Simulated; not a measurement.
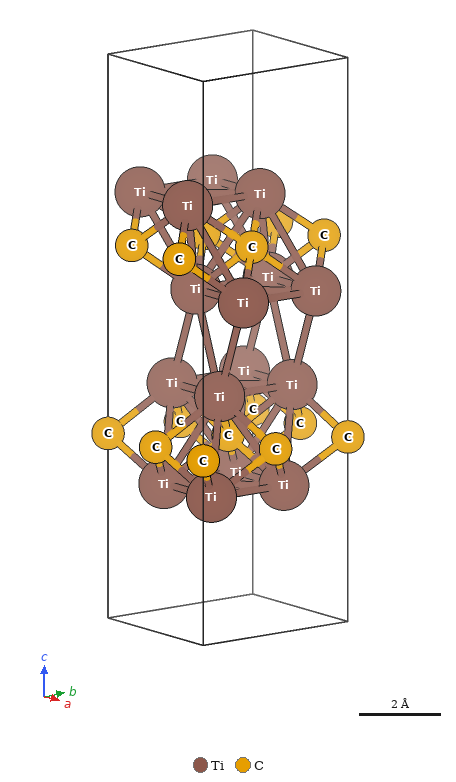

Figure 1. The structure as given in the input (ball-and-stick view of the 2 × 2 repeat of the cell, with the vacuum cut short, seen slightly off an axis).

Ti₂C: single-point calculation

The run: single-point calculation of Ti₂C (slab, 6 atoms in the cell). Method and program: DFT, PBE, dispersion d3bj, plane waves, PAW, no spin polarisation.

Output:
```
Warning: scf.convergence.dr2_threshold = 1e-4 eV is looser than this run's default, which is 1e-7 eV or tighter. The error in the forces grows as the threshold's square root, so leave the key out unless less accurate forces are enough
Warning: output.stress: scf.convergence.dr2_threshold = 1e-4 eV is looser than the 6e-10 eV advised for a printed stress (1e-10 eV for each atom of the cell: 6). What an SCF threshold leaves in a stress goes as its square root, and in the free energy as the threshold itself, and one threshold admits the most on a small cell: of the crystals measured, under no hybrid functional and no lock of the moments, on runs that ended without the residual-converged pass, on stresses that held no estimate of that error, the worst erred by over 100 MPa in a component at 1e-7 eV an atom and by under 5 at 1e-10. Set scf.convergence.dr2_threshold to 6e-10 eV or tighter. The threshold is an SCF's pass mark: one that does not reach it within its budget of iterations ends unconverged, or closes short of it on a stop that the run arms, and scf.convergence.dr2_threshold's page says what that costs each kind of run
Engine: dft, x86_64-unknown-linux-gnu
Pseudopotentials: kind: paw
Pseudopotential: Ti, paw, valence charge 12, recommended cutoff 420 eV (normal), Ti.paw
Pseudopotential: C, paw, valence charge 4, recommended cutoff 420 eV (normal), C.paw
Functional definition: PBE
  parameter kappa = 0.804
  parameter beta = 0.06672455060314922
  exchange = pbe_x(kappa = kappa, mu = beta*pi^2/3)
  correlation = pbe_c(beta = beta)
Crystal: 6 atoms, lattice volume = 327.679 Å³
Basis set: ecut = 420 eV, 6211 PW (Γ), exchange–correlation on 50×50×720 points (8 copies of the dense FFT grid, shifted against one another)
Bands: 34, of which v1, the nominal top of the filled ones, is band 28 counted from 1 (27 counted from 0)
Symmetry: 2 space group operations
Space group: Cm (ITA 8), of the structure as read, at distance tolerance 6.9e-5 Å
k-points: 91 of 324 (time reversal used)
Non-local potential: Ti, projectors of the file, l = 0: 3, l = 1: 2, l = 2: 3, l = 3: 1
Non-local potential: C, projectors of the file, l = 0: 2, l = 1: 2, l = 2: 1
PAW form: soft (Blöchl's): semilocal exchange-correlation on the pseudo side does not see the compensation charge
PAW one-centre angular grid: Ti, 590 points (default); XC on 64 Gauss nodes
PAW one-centre angular grid: C, 110 points (default); XC on 64 Gauss nodes
Initial density: superposition of atomic densities (neutral atoms: chi_scale 0, normalization atom), corrected by the library's trained network
Initial wavefunctions: pseudopotential atomic-orbital guess
Functional: x = pbe(κ = 0.804, μ = 0.2195149727645171), c = pbe(β = 0.06672455060314922)
SCF iter   1: F=—  HF=-10504.745028 eV  |F-HF|=—  |Δ(HF+E_count)|=         —  Δρ=8.11e-3  dr2=2.66e0  ethr=1.77e-3  ⟨swp⟩=11.2  Hψ=19072  notcnv=0
preconditioner: auto → LDOS  [metal: Δε(μ)=0.003 eV  Ē_g=4.984 eV  σ=0.005 eV  W_gap=0.16  n_scr=26 (ndim 8)  ℏωp=10.0 eV  f_vac=0.718  D(μ)=4.74/eV (n_scr^D=20)  β→1.0]
SCF iter   2: F=—  HF=-10504.802963 eV  |F-HF|=—  |Δ(HF+E_count)|=   5.79e-2  Δρ=1.21e-2  dr2=6.27e0  ethr=1.77e-3  ⟨swp⟩=2.8  Hψ=5021  notcnv=0  defer=110  recentre
SCF iter   3: F=—  HF=-10504.696400 eV  |F-HF|=—  |Δ(HF+E_count)|=   1.07e-1  Δρ=3.18e-3  dr2=3.96e-1  ethr=1.77e-3  ⟨swp⟩=2.9  Hψ=4474  notcnv=0  defer=109
SCF iter   4: F=—  HF=-10504.689138 eV  |F-HF|=—  |Δ(HF+E_count)|=   7.26e-3  Δρ=6.61e-4  dr2=7.07e-3  ethr=7.06e-4  ⟨swp⟩=2.0  Hψ=4608  notcnv=0  defer=119
SCF iter   5: F=—  HF=-10504.688983 eV  |F-HF|=—  |Δ(HF+E_count)|=   1.55e-4  Δρ=2.17e-4  dr2=1.11e-3  ethr=1.26e-5  ⟨swp⟩=3.3  Hψ=5071  notcnv=0  defer=119
SCF iter   6: F=-10504.689003 eV  HF=-10504.689014 eV  |F-HF|=1.12e-5  |Δ(HF+E_count)|=   3.10e-5  Δρ=7.56e-5  dr2=4.48e-5  ethr=1.79e-7  ⟨swp⟩=16.5  Hψ=20689  notcnv=0
SCF 1 converged in 6 iterations: F = -10504.689003 eV  dr2 = 4.48e-5
  greatest PAW one-centre occupation: 0.999 electrons in one spin orbital (limit 2), on the Ti atom at site 4 (counted from 0), in its partial waves of l = 0
```

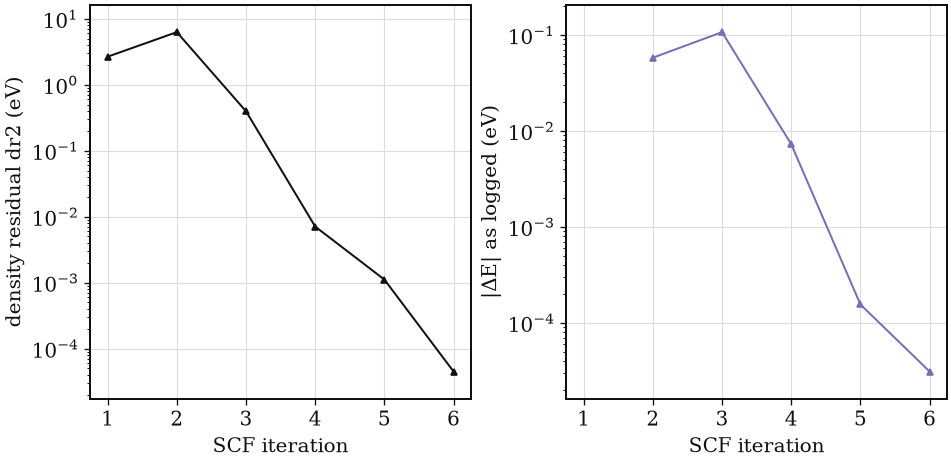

Figure 2. Convergence of the self-consistent field: density residual dr2 and size of the energy change against the SCF iteration. The residual comes down, with one marked jump up, by a factor of about 2.5, at step 2.

```
SCF converged after 6 iterations
Free energy (F): -10504.689003 eV
Harris-Foulkes:  -10504.689014 eV  (|F-HF|=1.12e-5)
Internal energy: -10504.688297 eV  (E = F + TS)
E sigma→0 (E₀):  -10504.688650 eV
Entropy (-TS):   -0.000705 eV (-0.118 meV/atom)
Fermi energy:    -4.556949 eV
--- Per-component energies (eV) ---
  E_band       = -1584.007198
  E_kinetic    = 1275.386040
  E_local      = -270810.113660  (includes V_loc(G=0)·N_el)
  E_nonlocal   = 82.262660
  E_hartree    = 134586.175343
  E_xc         = -489.779548
  E_vxc        = -612.062992  (∫ρ·V_xc dr)
  E_paw        = -4387.272193  (= ΣΔE_a)
  E_vpaw       = -694.539486  (= ΣTr[D̂ρ^β])
  E_aug_tail   = 0.000090  (compensation charges beyond the density's cutoff)
  E_ewald      = 129240.938229
  E_disp       = -2.285258  (pairwise vdW)
  E_smearing   = -0.000705  (= −TS)
  E_closure    = -0.000000  (closes the sum)
  Σ components = -10504.689003   (vs F -10504.689003, Δ=0.00e0)
--- Forces (eV/Å), atoms counted from 1 ---
  atom   1  Ti     0.00000000     0.00289424     0.00246668
  atom   2  Ti    -0.00000000    -0.00245051    -0.00377893
  atom   3  C     -0.00000000    -0.00018818     0.00905080
  atom   4  Ti    -0.00000000    -0.00259065     0.00369705
  atom   5  Ti     0.00000000     0.00260303    -0.00259858
  atom   6  C     -0.00000000    -0.00021601    -0.00900528
  max |Σ_I F_I| component: 1.68e-4 eV/Å
--- 2D stress c σ (N/m, compression-positive) ---
        5.006786      -0.000000       0.000000
       -0.000000       0.688712       0.000000
        0.000000       0.000000       0.000000
  P = ½ c Tr σ = 2.8477 N/m
--- Band table (eV; the first three rows and the last of 91) ---
  k-point 0: bands = ["-61.2995", "-61.2989", "-60.9876", "-60.9502", "-37.8415", "-37.8075", "-37.3471", "-37.3245", "-37.3240", "-37.3119", "-37.3114", "-37.1436", "-37.0386", "-37.0308", "-37.0147", "-36.9842", "-15.9582", "-15.8377", "-10.0649", "-9.6655", "-6.9643", "-6.9489", "-6.9244", "-6.8955", "-6.1341", "-5.2599", "-5.0645", "-4.3446", "-4.0184", "-3.7860", "-3.6490", "-3.6365", "-3.5948", "-2.9097"]
  k-point 1: bands = ["-61.2976", "-61.2970", "-60.9858", "-60.9486", "-37.8379", "-37.8047", "-37.3564", "-37.3278", "-37.3273", "-37.3268", "-37.3150", "-37.1418", "-37.0435", "-37.0412", "-37.0261", "-36.9868", "-15.9147", "-15.7980", "-9.9912", "-9.5982", "-7.1246", "-7.0345", "-6.9554", "-6.8871", "-6.0393", "-5.2297", "-5.0573", "-4.3295", "-4.0086", "-3.7438", "-3.7104", "-3.7055", "-3.5519", "-2.9286"]
  k-point 2: bands = ["-61.2921", "-61.2915", "-60.9809", "-60.9440", "-37.8278", "-37.7968", "-37.3898", "-37.3687", "-37.3372", "-37.3366", "-37.3186", "-37.1381", "-37.0799", "-37.0586", "-37.0490", "-36.9943", "-15.7893", "-15.6836", "-9.7781", "-9.4044", "-7.4904", "-7.3203", "-6.9345", "-6.8669", "-5.9178", "-5.1705", "-5.0259", "-4.3364", "-4.0717", "-3.8460", "-3.7973", "-3.6282", "-3.4298", "-2.9702"]
  k-point 90: bands = ["-61.2359", "-61.2355", "-60.9148", "-60.9126", "-37.7408", "-37.7252", "-37.6845", "-37.6809", "-37.5264", "-37.5104", "-37.3488", "-37.3487", "-37.2012", "-37.1945", "-37.1678", "-37.1601", "-14.4946", "-14.4924", "-8.9527", "-8.8704", "-7.9571", "-7.7956", "-7.5575", "-7.5557", "-5.3518", "-5.2336", "-4.8891", "-4.7928", "-4.4194", "-4.1740", "-3.4936", "-3.3121", "-2.4515", "-2.4134"]
```

This output came from the following input.

Input file:
```yaml
crystal:
  lattice:
    - [3.0064517775, 0.0, 0.0]
    - [-1.5032258887, 2.6036636146, 0.0]
    - [0.0, 0.0, 41.8610508738]
  atoms:
    - { symbol: Ti, position: [0.3333333334, 0.6666666667, 0.4698722439] }
    - { symbol: Ti, position: [0.6670213139, 0.3340426279, 0.4146755311] }
    - { symbol: C, position: [0.0002861133, 0.0005722265, 0.4416196269] }
    - { symbol: Ti, position: [0.1666666666, 0.3333333333, 0.5853238414] }
    - { symbol: Ti, position: [0.8329741977, 0.6659483953, 0.5301287068] }
    - { symbol: C, position: [0.4999291537, -0.0001416926, 0.5583800498] }
  periodic: [true, true, false]
basis:
  ecutwfc: 420
  ecutrho_ratio: 6
kpoints:
  mp_grid: { grid: [18, 18, 1] }
hamiltonian:
  xc: pbe
  dispersion: d3bj
scf:
  occupations: { method: fermi_dirac, width: 0.005 }
  convergence: { dr2_threshold: 0.0001 }
output:
  forces: true
  eigenvalues: true
  stress: true
```

Run as:
```bash
dft run input.yaml --threads 1 --pin off --max-ram 2560MiB --backend cpu --events-out ev --progress --plain --runs-dir out
```

Key numbers:

| quantity | value |
| --- | --- |
| outcome | converged |
| electrons treated | 56 |
| free energy | −10504.6890 eV |
| Fermi energy | −4.557 eV |
| gap on the k-point mesh | none (metallic) |
| largest force (length of the vector) | 0.009 eV/Å |
| hardware | 1 thread of Intel Xeon @ 2.50GHz (Skylake/Cascade Lake), 32 GiB of memory available, shared host |
| wall time | 83 s |
| peak memory | 1.1 GiB |

Notes:

Settings chosen away from the usual ones: scf.occupations.method set to fermi_dirac (from gaussian); scf.occupations.width set to 0.005 (from 0.1); scf.convergence.dr2_threshold set to 0.0001; basis.ecutrho_ratio set to 6. These settings are looser than, or depart from, a standard set-up, so the numbers are not reference values for this system. Notes on the run: the SCF threshold is loose for the printed forces; the SCF threshold is looser than advised for the printed stress.
